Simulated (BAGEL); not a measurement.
# One shape, several levels: singlet [NH3]2+

We compute a comparison of 6 runs (HF/6-31G*, B3LYP/6-31G*, PBE0/cc-pVTZ, NEVPT2(6,7)/cc-pVTZ, RI-MP2/cc-pVTZ, FCI/STO-3G) of singlet [NH3]2+. 

Program for the calculation: BAGEL 1.2.2.

2 further runs of the same task are left out: 2 set aside as unsound or not needed.

## Step 1: The system as given

The species is [NH3]2+ (4 atoms), meant as a singlet with charge +2. As SMILES of the parent species, `[NH3+]`. The coordinates come from a GFN2-xTB relaxation. That shape belongs to the parent species and isn't relaxed for this state.

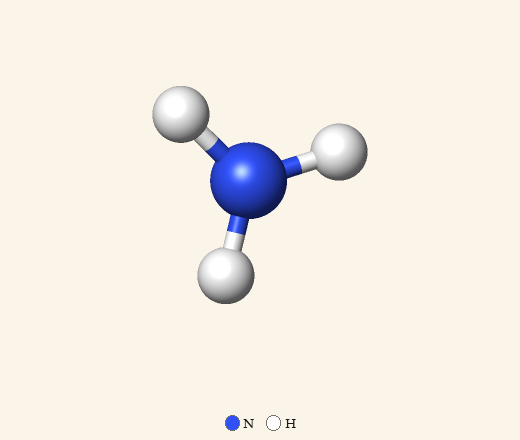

Viewed from a chosen angle; nitrogen blue, hydrogen white.

## Step 2: The energy at HF/6-31G(d) (density fitting with qzvpp-jkfit, spherical functions) (run 1)

Contents of input.json:

```json
{ "bagel": [

{
  "title": "molecule",
  "basis": "6-31gs.json",
  "df_basis": "qzvpp-jkfit",
  "angstrom": true,
  "geometry": [
    { "atom": "N", "xyz": [    0.000140,   -0.000820,   -0.000330 ] },
    { "atom": "H", "xyz": [    0.510700,   -0.238750,    0.859300 ] },
    { "atom": "H", "xyz": [   -0.995460,   -0.239520,   -0.089810 ] },
    { "atom": "H", "xyz": [    0.484620,    0.479080,   -0.769160 ] }
  ]
},
{ "title": "hf", "charge": 2 },
{ "title": "print", "file": "orbitals.molden", "orbitals": true }

]}
```

The basis set 6-31G* is read from a file made from the Basis Set Exchange's data (not shown).

On the command line:

```bash
$ BAGEL_NUM_THREADS=1 BAGEL input.json > input.out
```

Standard output:

```text
* using 1 threads per process

  ===============================================================
  ===============================================================

  *** Geometry ***

  { "atom" : "N", "xyz" : [      0.000265,     -0.001550,     -0.000624 ] },
  { "atom" : "H", "xyz" : [      0.965083,     -0.451172,      1.623842 ] },
  { "atom" : "H", "xyz" : [     -1.881147,     -0.452627,     -0.169716 ] },
  { "atom" : "H", "xyz" : [      0.915799,      0.905330,     -1.453502 ] },

  Number of auxiliary basis functions:      131

  Since a DF basis is specified, we compute 2- and 3-index integrals:
    o Being stored without compression. Storage requirement is 0.000 GB

  Number of basis functions:       20
  Number of electrons      :       10

    * METHOD: MOLECULE                             0.02

  *** RHF ***

  === Nuclear Repulsion ===
    11.7049204604

      * DIIS with orbital gradients will be used.

  === RHF iteration (6-31gs.json) ===
      0        -54.94433576          0.04864661           0.00
      1        -55.02682083          0.01178371           0.00
      2        -55.03142101          0.00195198           0.00
      3        -55.03158395          0.00012306           0.00
      4        -55.03158444          0.00001418           0.00
      5        -55.03158445          0.00000030           0.00
      6        -55.03158445          0.00000007           0.00
      7        -55.03158445          0.00000002           0.00
      8        -55.03158445          0.00000000           0.00
    * SCF iteration converged.

    * Permanent dipole moment:
           (    0.000152,    -0.001062,    -0.000455) a.u.

    * METHOD: HF                                   0.02

    * METHOD: PRINT                                0.00

  ===============================================================
```

It took 0.36 s on 1 thread of Intel Xeon 6975P-C (Granite Rapids), shared host; peak memory 0.078 GiB.

## Step 3: The energy at B3LYP/6-31G(d) (density fitting with qzvpp-jkfit, spherical functions) (run 2)

Contents of job.json:

```json
{ "bagel": [

{
  "title": "molecule",
  "basis": "6-31gs.json",
  "df_basis": "qzvpp-jkfit",
  "angstrom": true,
  "geometry": [
    { "atom": "N", "xyz": [    0.000140,   -0.000820,   -0.000330 ] },
    { "atom": "H", "xyz": [    0.510700,   -0.238750,    0.859300 ] },
    { "atom": "H", "xyz": [   -0.995460,   -0.239520,   -0.089810 ] },
    { "atom": "H", "xyz": [    0.484620,    0.479080,   -0.769160 ] }
  ]
},
{ "title": "ks", "xc_func": "b3lyp", "charge": 2 },
{ "title": "print", "file": "orbitals.molden", "orbitals": true }

]}
```

The basis set 6-31G* is read from a file made from the Basis Set Exchange's data (not shown).

On the command line:

```bash
$ BAGEL_NUM_THREADS=1 BAGEL job.json > job.out
```

Standard output:

```text
* using 1 threads per process

  ===============================================================
  ===============================================================

  *** Geometry ***

  { "atom" : "N", "xyz" : [      0.000265,     -0.001550,     -0.000624 ] },
  { "atom" : "H", "xyz" : [      0.965083,     -0.451172,      1.623842 ] },
  { "atom" : "H", "xyz" : [     -1.881147,     -0.452627,     -0.169716 ] },
  { "atom" : "H", "xyz" : [      0.915799,      0.905330,     -1.453502 ] },

  Number of auxiliary basis functions:      131

  Since a DF basis is specified, we compute 2- and 3-index integrals:
    o Being stored without compression. Storage requirement is 0.000 GB

  Number of basis functions:       20
  Number of electrons      :       10

    * METHOD: MOLECULE                             0.02

  *** Kohn-Sham DFT ***

    * Removing 4749 points whose weight is below 1.00e-10
    * Grid points: 54875

  === Nuclear Repulsion ===
    11.7049204604

       - DIIS with orbital gradients will be used.

  === KS iteration (b3lyp / 6-31gs.json) ===
      0        -52.17488969          0.19831694           0.04
      1        -53.82066974          0.20669373           0.03
      2        -54.63587449          0.13418929           0.03
      3        -55.30618038          0.00148611           0.02
      4        -55.30632460          0.00008032           0.02
      5        -55.30632481          0.00001403           0.02
      6        -55.30632481          0.00000429           0.02
      7        -55.30632481          0.00000029           0.02
      8        -55.30632481          0.00000000           0.02
    * SCF iteration converged.

    * Permanent dipole moment:
           (    0.000147,    -0.001030,    -0.000439) a.u.

    * METHOD: KS                                   0.32

    * METHOD: PRINT                                0.00

  ===============================================================
```

Run time: 0.66 s. Hardware: 1 thread of Intel Xeon 6975P-C (Granite Rapids), shared host; peak memory 0.082 GiB.

Run 3 isn't shown in full; the table further down has it.

## Step 4: A single-point energy at NEVPT2(6,7)/cc-pVTZ (density fitting with qzvpp-jkfit) (run 4)

Contents of input.json:

```json
{ "bagel" : [

{
  "title" : "molecule",
  "basis" : "cc-pvtz.json",
  "df_basis" : "qzvpp-jkfit",
  "angstrom" : "true",
  "geometry" : [
    { "atom" : "N", "xyz" : [       0.000140,      -0.000820,      -0.000330 ] },
    { "atom" : "H", "xyz" : [       0.510700,      -0.238750,       0.859300 ] },
    { "atom" : "H", "xyz" : [      -0.995460,      -0.239520,      -0.089810 ] },
    { "atom" : "H", "xyz" : [       0.484620,       0.479080,      -0.769160 ] }
  ]
},

{
  "title" : "hf",
  "charge" : 2
},

{
  "title" : "nevpt2",
  "nstate" : 1,
  "nact" : 7,
  "nclosed" : 1,
  "charge" : 2,
  "maxiter" : 200,
  "natocc" : "true",
  "ncore" : 1
}

]}
```

The basis set cc-pVTZ is read from a file made from the Basis Set Exchange's data (not shown).

On the command line:

```bash
$ BAGEL_NUM_THREADS=1 BAGEL input.json > input.out
```

Standard output:

```text
* using 1 threads per process

  ===============================================================
  ===============================================================

  *** Geometry ***

  { "atom" : "N", "xyz" : [      0.000265,     -0.001550,     -0.000624 ] },
  { "atom" : "H", "xyz" : [      0.965083,     -0.451172,      1.623842 ] },
  { "atom" : "H", "xyz" : [     -1.881147,     -0.452627,     -0.169716 ] },
  { "atom" : "H", "xyz" : [      0.915799,      0.905330,     -1.453502 ] },

  Number of auxiliary basis functions:      131

  Since a DF basis is specified, we compute 2- and 3-index integrals:
    o Being stored without compression. Storage requirement is 0.005 GB

  Number of basis functions:       72
  Number of electrons      :       10

[... 15 lines left out ...]
    * SCF iteration converged.
[... 1 line left out ...]
    * Permanent dipole moment:
[... 23 lines left out ...]
    * Second-order optimization converged. *
[... 1 line left out ...]
     guess   0:   closed 111....              open .......

  === FCI iteration ===

      0  0       -55.06373813     1.35e-02      0.00
      1  0       -55.13869877     3.49e-03      0.00
      2  0       -55.14272616     7.17e-04      0.00
[... 9 lines of this table left out ...]
     12  0 *     -55.14289254     8.93e-11      0.00

     * ci vector, state   0, <S^2> = 0.0000
       222....     0.9850256745
       22...2.    -0.0808204782
       2.22...    -0.0591276059

  === DF-NEVPT2 calculation ===

    * 3-index integral transformation done
    * assembly done

      NEVPT2 correlation energy:   -0.0731870583      0.02

          (+0)      0.0000000000
          (+0)'     0.0000000000
          (+1)      0.0000000000
          (+1)'     0.0000000000
          (+2)      0.0000000000
          (-1)      0.0000000000
          (-1)'    -0.0257554758
          (-2)     -0.0474315825

      NEVPT2 total energy:        -55.2160796009

    * METHOD: NEVPT2                               2.63

  ===============================================================
```

It took 3 s on 1 thread of Intel Xeon 6975P-C (Granite Rapids), shared host; peak memory 0.2 GiB.

Run 5 isn't shown in full; the table further down has it.

## Step 5: A single-point energy at FCI/STO-3G (density fitting with qzvpp-jkfit) (run 6)

Contents of calc.json:

```json
{ "bagel": [

{
  "title": "molecule",
  "basis": "sto-3g",
  "df_basis": "qzvpp-jkfit",
  "angstrom": true,
  "geometry": [
    { "atom": "N", "xyz": [       0.000140,      -0.000820,      -0.000330 ] },
    { "atom": "H", "xyz": [       0.510700,      -0.238750,       0.859300 ] },
    { "atom": "H", "xyz": [      -0.995460,      -0.239520,      -0.089810 ] },
    { "atom": "H", "xyz": [       0.484620,       0.479080,      -0.769160 ] }
  ]
},

{ "title": "hf", "charge": 2 },

{ "title": "fci", "nstate": 1, "charge": 2, "ncore": 1 }

]}
```

On the command line:

```bash
$ BAGEL_NUM_THREADS=1 BAGEL calc.json > calc.out
```

Standard output:

```text
* using 1 threads per process

  ===============================================================
  ===============================================================

  *** Geometry ***

  { "atom" : "N", "xyz" : [      0.000265,     -0.001550,     -0.000624 ] },
  { "atom" : "H", "xyz" : [      0.965083,     -0.451172,      1.623842 ] },
  { "atom" : "H", "xyz" : [     -1.881147,     -0.452627,     -0.169716 ] },
  { "atom" : "H", "xyz" : [      0.915799,      0.905330,     -1.453502 ] },

  Number of auxiliary basis functions:      131

  Since a DF basis is specified, we compute 2- and 3-index integrals:
    o Being stored without compression. Storage requirement is 0.000 GB

  Number of basis functions:        8
  Number of electrons      :       10

    * METHOD: MOLECULE                             0.02

  *** RHF ***

  === Nuclear Repulsion ===
    11.7049204604

      * DIIS with orbital gradients will be used.

  === RHF iteration (sto-3g) ===
      0        -54.18135037          0.09304971           0.00
      1        -54.34019500          0.00722802           0.00
      2        -54.34109701          0.00082850           0.00
      3        -54.34111232          0.00009050           0.00
      4        -54.34111251          0.00000030           0.00
      5        -54.34111251          0.00000001           0.00
    * SCF iteration converged.

    * Permanent dipole moment:
           (    0.000168,    -0.001309,    -0.000537) a.u.

    * METHOD: HF                                   0.02

  ---------------------------
        FCI calculation
  ---------------------------

  Performs exactly the same way as Knowles & Handy 1984 CPL

  o alpha-beta strings
      length:            70
  o size of the space
      determinant space:  1225
      spin-adapted space: 490

  o single displacement lists (alpha)
      length:           525
  o single displacement lists (beta)
      length:           525

     guess   0:   closed 111....              open .......

  === FCI iteration ===

      0  0       -54.34111251     9.27e-03      0.00
      1  0       -54.39031990     2.31e-03      0.00
      2  0       -54.39293621     4.52e-04      0.00
      3  0       -54.39301720     8.48e-05      0.00
      4  0       -54.39302008     1.66e-05      0.00
      5  0       -54.39302023     3.66e-06      0.00
      6  0       -54.39302023     5.85e-07      0.00
      7  0       -54.39302023     1.27e-07      0.00
      8  0       -54.39302023     2.34e-08      0.00
      9  0       -54.39302023     2.88e-09      0.00
     10  0       -54.39302023     5.14e-10      0.00
     11  0 *     -54.39302023     8.04e-11      0.00

     * ci vector, state   0, <S^2> = 0.0000
       222....    -0.9863388838
       .222...     0.0846800934
       22...2.     0.0569620489
       2.2...2     0.0569377476

    * METHOD: FCI                                  0.01

  ===============================================================
```

Wall time 0.36 s (1 thread of Intel Xeon 6975P-C (Granite Rapids), shared host); peak memory 0.078 GiB.

## Step 6: The series

```
run                                                                 level  iteration cap  active rule  energy (Eh)  wall time
  1     HF/6-31G* (density fitting with qzvpp-jkfit, spherical functions)              –            –   -55.031584     0.36 s
  2  B3LYP/6-31G* (density fitting with qzvpp-jkfit, spherical functions)              –            –   -55.306325     0.66 s
  3                       PBE0/cc-pVTZ (density fitting with qzvpp-jkfit)              –            –   -55.267193      1.2 s
  4                NEVPT2(6,7)/cc-pVTZ (density fitting with qzvpp-jkfit)            200      valence   -55.216080        3 s
  5                     RI-MP2/cc-pVTZ (density fitting with qzvpp-jkfit)              –            –   -55.212892     0.38 s
  6                         FCI/STO-3G (density fitting with qzvpp-jkfit)              –            –   -54.393020     0.36 s
```

## Step 7: Results

```
           quantity         value
run 6: total energy  -54.39302 Eh
```

Over runs 1, 2, 3 the HOMO–LUMO gap runs from 8.19 eV (B3LYP/6-31G*) to 20.47 eV (HF/6-31G*). Exact exchange widens orbital gaps. Totals of different functionals can't be ranked against each other. In run 6 the basis is minimal, so the values are rough. All runs together took 6 s, the longest 3 s.
